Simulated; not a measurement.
BH$_{3}$S$_{2}$O: several calculations on one system

### Relaxation

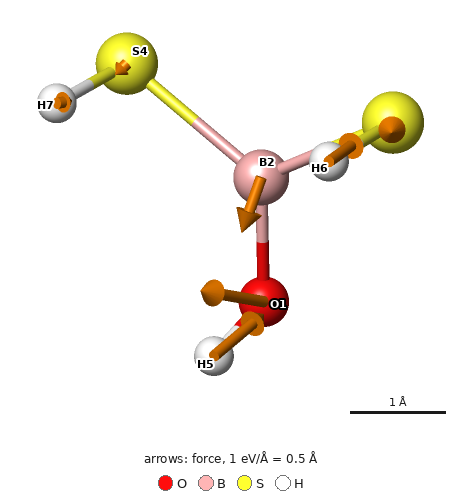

Starting geometry of BH$_{3}$S$_{2}$O with the computed forces as orange arrows. A ball-and-stick model, seen at a tilt.

The run was meant to prepare an end point of a later path (torsion) calculation, from a guessed geometry; whether the relaxed structure still is that end point isn't judged here.

The calculation used RKS B3LYP-D4/def2-SVP. Settings: no spin polarisation; force threshold 0.015 eV/Å; at most 40 steps.

Q: What follows when this structure is relaxed?

A: It isn't relaxed: the largest force vector, on the O atom, is 2.36 eV/Å. The final displacements follow the starting forces only in part (cosine between the two patterns 0.46). The energy falls by 162.0 kJ/mol in 13 accepted moves (15 points after the start). The largest force component goes from 1.8 to 0.0081 eV/Å. The line search rejected the trial steps at points 10, 14 of the run, counted from 0. The largest move after the best rigid fit is that of an H atom, 1.24 Å. By element the largest moves are H 1.24 Å, S 0.99 Å, B 0.55 Å, O 0.32 Å. Among the contacts that change: H–S 1.434 → 1.352 Å, B–S 1.890 → 1.834 Å, H–O 1.018 → 0.964 Å, B–O 1.396 → 1.356 Å. Among the angles between lasting bonds that change: B–O–H 106.9° → 115.6°, B–S–H 93.2° → 97.8°, B–S–H 92.8° → 96.8°. Among other motions, groups turn about B–S by about 90°, B–S by about 90°, B–O by about 85°.

### Relaxation

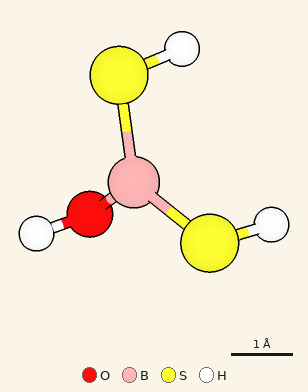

Starting structure of BH$_{3}$S$_{2}$O. A ball-and-stick model, seen at a tilt.

The run was meant to prepare an end point of a later path (torsion) calculation, from a guessed geometry; whether the relaxed structure still is that end point isn't judged here.

Computed with an electronic-structure code, RKS B3LYP-D4/def2-SVP.

Input file:
```yaml
crystal:
  periodic: [false, false, false]
  atoms:
    - { symbol: O, position_ang: [-1.4636, 0.4528, 0.4369] }
    - { symbol: B, position_ang: [-0.3785, -0.3815, 0.1605] }
    - { symbol: S, position_ang: [-0.19969, -1.07561, -1.5472] }
    - { symbol: S, position_ang: [0.8966, -0.86567, 1.46863] }
    - { symbol: H, position_ang: [-1.1807, 1.3989, 0.1899] }
    - { symbol: H, position_ang: [-0.95965, -2.2483, -1.22515] }
    - { symbol: H, position_ang: [0.16881, -1.95133, 1.88778] }
basis:
  gaussian: { orbitals: def2-SVP }
hamiltonian:
  xc: b3lyp
  dispersion: d4
relax:
  f_tol: 0.015
  max_steps: 40
```

Command:
```bash
dft run input.yaml --threads 1 --pin off --max-ram 2048MiB --backend cpu --events-out ev --progress --plain --runs-dir out
```

### Predict the outcome.

The largest moves after the best rigid fit, 1.07 Å, are those of S4 and H7. Largest moves by element: S 1.07 Å, H 1.06 Å, O 0.66 Å, B 0.22 Å. Some distances before and after: S3–H6 1.434 → 1.351 Å, B2–S4 1.890 → 1.823 Å, O1–H5 1.018 → 0.966 Å, O1–B2 1.396 → 1.358 Å. Among the angles between lasting bonds that change: B2–O1–H5 106.9° → 115.2°, B2–S3–H6 92.8° → 97.3°, O1–B2–S4 122.7° → 119.0°. Among other motions, groups turn about B2–S4 by about 90°, B2–S3 by about 90°, O1–B2 by about 85°. Over 12 geometry steps the energy falls by 1.680 eV. The largest force component goes from 2.2 to 0.0061 eV/Å. Cost: 41 s on 1 thread of Arm Neoverse V1 (shared host), peak memory 0.15 GiB.

Step by step:

| step | E − E(0), eV | largest force component, eV/Å |
| --- | --- | --- |
| 0 | 0.0000 | 2.1533 |
| 1 | -0.1753 | 1.2686 |
| 2 | -0.3338 | 1.2439 |
| 3 | -0.5864 | 1.3397 |
| 4 | -0.8685 | 1.2808 |
| 5 | -1.1129 | 0.9963 |
| 6 | -1.3033 | 0.7273 |
| 7 | -1.4782 | 0.4420 |
| 8 | -1.5948 | 0.3857 |
| 9 | -1.6452 | 0.3417 |
| 10 | -1.6782 | 0.1060 |
| 11 | -1.6798 | 0.0670 |
| 12 | -1.6801 | 0.0061 |

The structure at the end:

```xyz
7

O    -0.8867    0.6144    0.7095
B    -0.4949   -0.5699    0.1734
S    -0.8372   -0.9574   -1.5857
S     0.3786   -1.7716    1.2292
H    -1.3466    1.2078    0.1020
H    -0.2784   -2.1873   -1.6019
H     0.3484   -1.0067    2.3449
```

After the run, drawn alike:

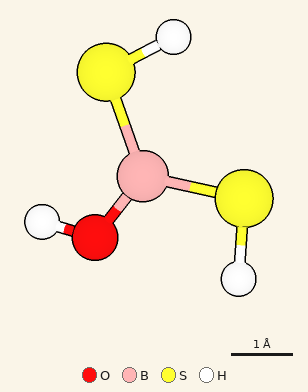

### Path

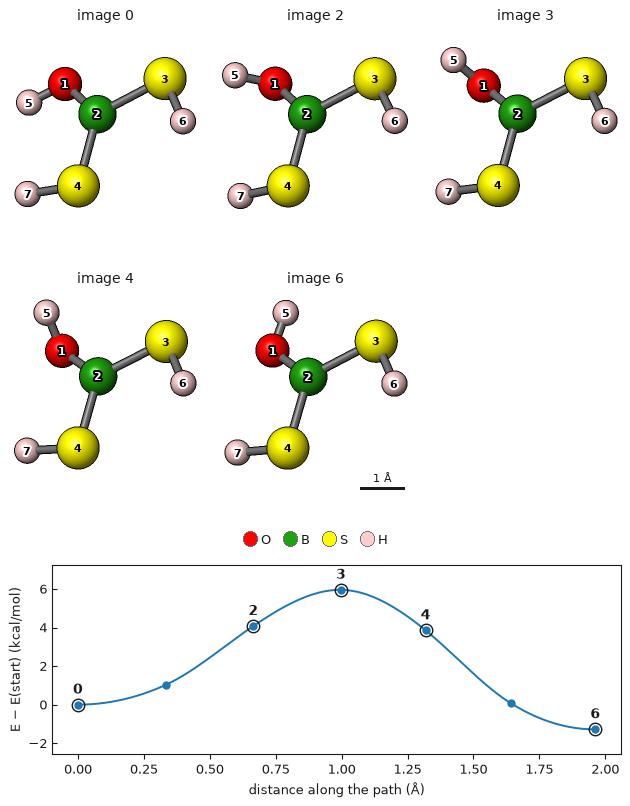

NEB run on BH₃S₂O. Images are numbered from 0 (start) to 6 (end). A ball-and-stick model, seen at a tilt.

Method: RKS B3LYP-D4/def2-SVP.

The input:
```yaml
crystal:
  periodic: [false, false, false]
  atoms:
    - { symbol: O, position_ang: [-1.253994, 0.6898, 0.413902] }
    - { symbol: B, position_ang: [-0.069039, 0.0443, 0.279613] }
    - { symbol: S, position_ang: [0.798189, -0.341442, 1.839289] }
    - { symbol: S, position_ang: [0.692595, -0.451584, -1.313675] }
    - { symbol: H, position_ang: [-1.716575, 0.887925, -0.40807] }
    - { symbol: H, position_ang: [1.874385, -0.938029, 1.279434] }
    - { symbol: H, position_ang: [-0.264361, 0.041029, -2.136193] }
basis:
  gaussian: { orbitals: def2-SVP }
hamiltonian:
  xc: b3lyp
  dispersion: d4
neb:
  order_check: false
  images: 5
  f_tol: 0.05
  max_iterations: 60
  final_atoms:
    - { symbol: O, position_ang: [-1.26847603, 0.66584508, -0.12358505] }
    - { symbol: B, position_ang: [-0.07738853, 0.03666661, 0.04702906] }
    - { symbol: S, position_ang: [0.59861585, -0.24244065, 1.72830494] }
    - { symbol: S, position_ang: [0.8417837, -0.52812488, -1.42191299] }
    - { symbol: H, position_ang: [-1.7063522, 0.94350264, 0.69108298] }
    - { symbol: H, position_ang: [1.73893463, -0.86264155, 1.35352046] }
    - { symbol: H, position_ang: [-0.06591743, -0.08080825, -2.32013941] }
  initial_path:
    images:
      - { positions_ang: [[-1.253994, 0.6898, 0.413902], [-0.069039, 0.0443, 0.279613], [0.798189, -0.341442, 1.839289], [0.692595, -0.451584, -1.313675], [-1.716575, 0.887925, -0.40807], [1.874385, -0.938029, 1.279434], [-0.264361, 0.041029, -2.136193]] }
      - { positions_ang: [[-1.22412666, 0.73828455, 0.47526099], [-0.14695183, -0.03797649, 0.26530883], [0.79984597, -0.5390325, 1.73605085], [0.39893939, -0.59005969, -1.3853703], [-1.71614723, 0.94662364, -0.34765905], [1.87123462, -0.63020659, 1.26658655], [0.07840575, 0.04436608, -2.05587787]] }
      - { positions_ang: [[-1.19425933, 0.7867691, 0.53661999], [-0.22486467, -0.12025297, 0.25100466], [0.80150293, -0.736623, 1.6328127], [0.10528377, -0.72853539, -1.45706559], [-1.71571946, 1.00532228, -0.28724811], [1.86808425, -0.32238418, 1.2537391], [0.4211725, 0.04770316, -1.97556274]] }
      - { positions_ang: [[-1.16439199, 0.83525365, 0.59797898], [-0.3027775, -0.20252946, 0.23670049], [0.8031599, -0.93421349, 1.52957454], [-0.18837184, -0.86701108, -1.52876089], [-1.71529169, 1.06402092, -0.22683716], [1.86493387, -0.01456177, 1.24089165], [0.76393925, 0.05104023, -1.89524762]] }
      - { positions_ang: [[-1.19908667, 0.77878413, 0.35745764], [-0.22764784, -0.12279743, 0.17347668], [0.73497855, -0.70362254, 1.59581801], [0.15501334, -0.75404902, -1.49314492], [-1.71231186, 1.02384816, 0.07913622], [1.82293413, -0.29725503, 1.27843459], [0.48732036, 0.00709074, -2.03687821]] }
      - { positions_ang: [[-1.23378135, 0.7223146, 0.11693629], [-0.15251818, -0.04306541, 0.11025287], [0.6667972, -0.4730316, 1.66206148], [0.49839852, -0.64108695, -1.45752895], [-1.70933203, 0.9836754, 0.3851096], [1.78093438, -0.57994829, 1.31597753], [0.21070147, -0.03685876, -2.17850881]] }
      - { positions_ang: [[-1.26847603, 0.66584508, -0.12358505], [-0.07738853, 0.03666661, 0.04702906], [0.59861585, -0.24244065, 1.72830494], [0.8417837, -0.52812488, -1.42191299], [-1.7063522, 0.94350264, 0.69108298], [1.73893463, -0.86264155, 1.35352046], [-0.06591743, -0.08080825, -2.32013941]] }
```

Launched with:
```bash
dft run input.yaml --threads 1 --pin off --max-ram 2048MiB --backend cpu --events-out ev --progress --plain --runs-dir out
```

What happens along the path, and what is the barrier?

Answer. The motion is a rotation about the O1–B2 bond by about 180°. No bond forms or breaks between the ends. Bond angles that change up to the highest image, for instance: O1–B2–S4 125.3° → 122.4°, O1–B2–S3 115.5° → 118.1°. The energy climbs by 6.0 kcal/mol to image 3 and then falls by 7.2 kcal/mol, so the end point sits at −1.3 kcal/mol. The band is converged. At the top, the vibrational analysis gives one imaginary mode (502i cm⁻¹), as a transition state must have.

Cost: 3.9 min on 1 thread of Arm Neoverse V1, on a shared host, peak memory 0.15 GiB.
